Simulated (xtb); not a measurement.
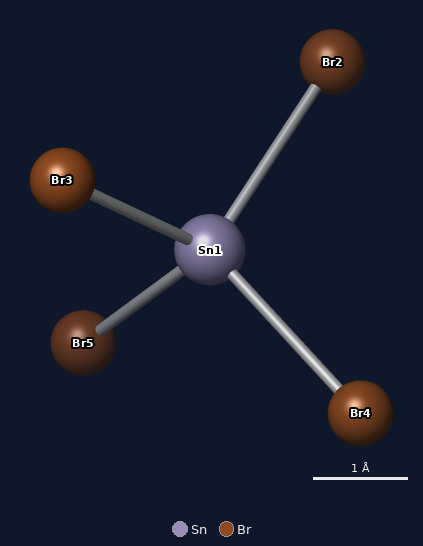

Figure 1. The structure (ball-and-stick view, seen at a tilt; atoms are numbered from 1 in the order of the input). Sticks mark near contacts.

# Run report: SnBr4, single-point calculation

SnBr4, computed with GFN2-xTB (xtb 6.7.1).

The geometry comes from this level: GFN2-xTB.

**Log**
```
* xtb version 6.7.1
   ID    Z sym.   atoms
    1   50 sn     1
    2   35 br     2-5

           -------------------------------------------------
          |                Calculation Setup                |
           -------------------------------------------------

          program call               : xtb mol.coord --gfn 2 --scc -u 0 --iterations 40
          coordinate file            : mol.coord
          omp threads                :                     1

           -------------------------------------------------
          |                 G F N 2 - x T B                 |
           -------------------------------------------------

      * Hamiltonian:
        H0-scaling (s, p, d)           1.850000    2.230000    2.230000
        zeta-weighting                 0.500000
      * Dispersion:
        s8                             2.700000
        a1                             0.520000
        a2                             5.000000
        s9                             5.000000
      * Repulsion:
        kExp                           1.500000    1.000000
        rExp                           1.000000
      * Coulomb:
        alpha                          2.000000
        third order                    shell-resolved
        anisotropic                    true
        a3                             3.000000
        a5                             4.000000
        cn-shift                       1.200000
        cn-exp                         4.000000
        max-rad                        5.000000

          ...................................................
          :                      SETUP                      :
          :.................................................:
          :  # basis functions                  50          :
          :  # atomic orbitals                  45          :
          :  # shells                           15          :
          :  # electrons                        32          :
          :  max. iterations                    40          :
          :  Hamiltonian                  GFN2-xTB          :
          :  restarted?                      false          :
          :  GBSA solvation                  false          :
          :  PC potential                    false          :
          :  electronic temp.          300.0000000     K    :
          :  accuracy                    1.0000000          :
          :  -> integral cutoff          0.2500000E+02      :
          :  -> integral neglect         0.1000000E-07      :
          :  -> SCF convergence          0.1000000E-05 Eh   :
          :  -> wf. convergence          0.1000000E-03 e    :
          :  Broyden damping             0.4000000          :
          :  net charge                          0          :
          :  unpaired electrons                  0          :
          ...................................................

 iter      E             dE          RMSdq      gap      omega  full diag
   1    -16.4124616 -0.164125E+02  0.175E+01    1.65       0.0  T
   2    -12.2134312  0.419903E+01  0.191E+01    5.26       1.0  T
   3    -18.3223105 -0.610888E+01  0.796E+00    1.50       1.0  T
   4    -18.4690655 -0.146755E+00  0.402E+00    1.38       1.0  T
   5    -18.5993744 -0.130309E+00  0.241E+00    1.39       1.0  T
   6    -18.6336867 -0.343124E-01  0.859E-01    1.32       1.0  T
   7    -18.6304553  0.323147E-02  0.124E+00    1.29       1.0  T
   8    -18.6302940  0.161251E-03  0.125E+00    1.29       1.0  T
   9    -18.6371628 -0.686882E-02  0.947E-02    1.32       1.0  T
  10    -18.6371159  0.469267E-04  0.145E-01    1.32       1.0  T
  11    -18.6371813 -0.653399E-04  0.749E-02    1.32       1.0  T
  12    -18.6372092 -0.279853E-04  0.500E-03    1.32       8.9  T
  13    -18.6372095 -0.231815E-06  0.147E-03    1.32      30.5  T
  14    -18.6372095 -0.653682E-08  0.593E-04    1.32      75.4  T
  15    -18.6372095 -0.145835E-09  0.479E-04    1.32      93.4  T

   *** convergence criteria satisfied after 15 iterations ***

         #    Occupation            Energy/Eh            Energy/eV
      -------------------------------------------------------------
         1        2.0000           -0.9165085             -24.9395
       ...           ...                  ...                  ...
        10        2.0000           -0.4736897             -12.8898
        11        2.0000           -0.4684693             -12.7477
        12        2.0000           -0.4684485             -12.7471
        13        2.0000           -0.4684304             -12.7466
        14        2.0000           -0.4625675             -12.5871
        15        2.0000           -0.4625335             -12.5862
        16        2.0000           -0.4624991             -12.5852 (HOMO)
        17                         -0.4139661             -11.2646 (LUMO)
        18                         -0.1801902              -4.9032
        19                         -0.1800517              -4.8995
        20                         -0.1799032              -4.8954
        21                         -0.0664434              -1.8080
       ...                                ...                  ...
        45                          1.0046150              27.3370
      -------------------------------------------------------------
                  HL-Gap            0.0485330 Eh            1.3206 eV
             Fermi-level           -0.4377697 Eh          -11.9123 eV

 SCC (total)                   0 d,  0 h,  0 min,  0.026 sec
 SCC setup                      ...        0 min,  0.000 sec (  0.570%)
 Dispersion                     ...        0 min,  0.000 sec (  0.126%)
 classical contributions        ...        0 min,  0.000 sec (  0.074%)
 integral evaluation            ...        0 min,  0.004 sec ( 16.248%)
 iterations                     ...        0 min,  0.013 sec ( 52.284%)
 molecular gradient             ...        0 min,  0.008 sec ( 29.982%)
 printout                       ...        0 min,  0.000 sec (  0.630%)

         :::::::::::::::::::::::::::::::::::::::::::::::::::::
         ::                     SUMMARY                     ::
         :::::::::::::::::::::::::::::::::::::::::::::::::::::
         :: total energy             -18.631529300020 Eh    ::
         :: gradient norm              0.000500932014 Eh/a0 ::
         :: HOMO-LUMO gap              1.320649131611 eV    ::
         ::.................................................::
         :: SCC energy               -18.637200264486 Eh    ::
         :: -> isotropic ES           -0.017288795243 Eh    ::
         :: -> anisotropic ES          0.005829324041 Eh    ::
         :: -> anisotropic XC          0.002546647579 Eh    ::
         :: -> dispersion             -0.007980026222 Eh    ::
         :: repulsion energy           0.005670964466 Eh    ::
         :: add. restraining           0.000000000000 Eh    ::
         :: total charge               0.000000000031 e     ::
         :::::::::::::::::::::::::::::::::::::::::::::::::::::

           -------------------------------------------------
          |                Property Printout                |
           -------------------------------------------------

    * Orbital Energies and Occupations

         #    Occupation            Energy/Eh            Energy/eV
      -------------------------------------------------------------
         1        2.0000           -0.9165085             -24.9395
       ...           ...                  ...                  ...
         4        2.0000           -0.8784624             -23.9042
         5        2.0000           -0.8235173             -22.4090
         6        2.0000           -0.5036831             -13.7059
         7        2.0000           -0.5036112             -13.7040
         8        2.0000           -0.5035401             -13.7020
         9        2.0000           -0.4736904             -12.8898
        10        2.0000           -0.4736897             -12.8898
        11        2.0000           -0.4684693             -12.7477
        12        2.0000           -0.4684485             -12.7471
        13        2.0000           -0.4684304             -12.7466
        14        2.0000           -0.4625675             -12.5871
        15        2.0000           -0.4625335             -12.5862
        16        2.0000           -0.4624991             -12.5852 (HOMO)
        17                         -0.4139661             -11.2646 (LUMO)
        18                         -0.1801902              -4.9032
        19                         -0.1800517              -4.8995
        20                         -0.1799032              -4.8954
        21                         -0.0664434              -1.8080
        22                         -0.0664391              -1.8079
        23                         -0.0245976              -0.6693
        24                         -0.0245589              -0.6683
        25                         -0.0245210              -0.6672
        26                         -0.0162426              -0.4420
        27                         -0.0162081              -0.4410
       ...                                ...                  ...
        45                          1.0046150              27.3370
      -------------------------------------------------------------
                  HL-Gap            0.0485330 Eh            1.3206 eV
             Fermi-level           -0.4377697 Eh          -11.9123 eV

     #   Z          covCN         q      C6AA      α(0)
     1  50 sn       3.311     0.512   325.338    33.798
     2  35 br       0.828    -0.128   188.289    22.124
     3  35 br       0.828    -0.128   188.303    22.124
     4  35 br       0.828    -0.128   188.286    22.123
     5  35 br       0.828    -0.128   188.300    22.124

 Mol. C6AA /au·bohr⁶  :       5300.815194
 Mol. C8AA /au·bohr⁸  :     406174.961330
 Mol. α(0) /au        :        122.293236

Wiberg/Mayer (AO) data.
largest (>0.10) Wiberg bond orders for each atom

 ---------------------------------------------------------------------------
     #   Z sym  total        # sym  WBO       # sym  WBO       # sym  WBO
 ---------------------------------------------------------------------------
     1  50 sn   2.886 --     4 br   0.722     2 br   0.722     5 br   0.721
                             3 br   0.721
     2  35 br   1.272 --     1 sn   0.722     3 br   0.183     5 br   0.183
                             4 br   0.183
     3  35 br   1.271 --     1 sn   0.721     5 br   0.183     4 br   0.183
                             2 br   0.183
     4  35 br   1.272 --     1 sn   0.722     3 br   0.183     5 br   0.183
                             2 br   0.183
     5  35 br   1.271 --     1 sn   0.721     3 br   0.183     4 br   0.183
                             2 br   0.183
 ---------------------------------------------------------------------------

Topologies differ in total number of bonds
Writing topology from bond orders to xtbtopo.mol

molecular dipole:
                 x           y           z       tot (Debye)
 q only:       -0.003       0.003       0.002
   full:       -0.001       0.001      -0.000       0.004
molecular quadrupole (traceless):
                xx          xy          yy          xz          yz          zz
 q only:       -0.008      -0.006       0.001       0.004      -0.004       0.007
  q+dip:        0.009       0.007      -0.003      -0.004       0.005      -0.006
   full:        0.012       0.009      -0.004      -0.005       0.006      -0.008

           -------------------------------------------------
          | TOTAL ENERGY              -18.631529300020 Eh   |
          | GRADIENT NORM               0.000500932014 Eh/α |
          | HOMO-LUMO GAP               1.320649131611 eV   |
           -------------------------------------------------

------------------------------------------------------------------------
------------------------------------------------------------------------
 total:
 *  cpu-time:     0 d,  0 h,  0 min,  0.048 sec
 * ratio c/w:     0.988 speedup
 SCF:
 *  cpu-time:     0 d,  0 h,  0 min,  0.026 sec
 * ratio c/w:     0.994 speedup
```

**Standard error**
```
normal termination of xtb
```

This output came from the following input.

**Input file (mol.coord)**
```
$coord
     -0.001360602810      0.001379500071      0.000566917837  sn
      0.021051549028     -0.033712714063      4.818688234228  br
      4.536911171785      0.020352350362     -1.625580206926  br
     -2.286719788887      3.941363983609     -1.569776594465  br
     -2.269901226378     -3.929364222718     -1.623898350675  br
$end
```

Launched with:
```bash
xtb mol.coord --gfn 2 --scc -u 0 --iterations 40 | tee xtb.out
```

**Summary**

| quantity | value |
| --- | --- |
| outcome | converged |
| electrons treated | 32 |
| total energy | −18.631529 hartree |
| dispersion energy | −0.007980 hartree |
| basis functions | 50 |
| HOMO | −12.59 eV |
| LUMO | −11.26 eV |
| dipole moment | 0.00 D |
| hardware | 1 thread of Intel Xeon @ 2.50GHz (Skylake/Cascade Lake), 189 GiB of memory available, shared host |
| peak memory | 0.071 GiB |

**Notes**

Settings noted for this run: method = gfn2-xtb; task = energy; x = {"max_iter": 40}.
